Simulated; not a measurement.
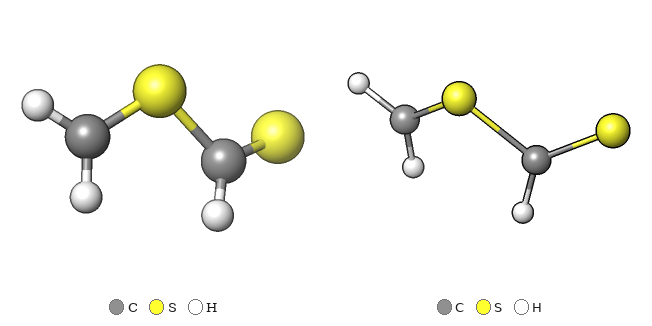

(Drawn from a calculation with the program.)

The same structure drawn twice, from different directions.

State: charge +1, singlet.

Description:

It has 7 atoms: 2 carbon, 3 hydrogen and 2 sulfur (C2H3S2(+)). The point group is C1. Coordination: 2 C trigonal planar; 1 S bent.

The run behind this (7 atoms in its input) took 14 s of wall time on 2 threads of Arm Neoverse V2. The host was shared with other jobs. The program was a development build.
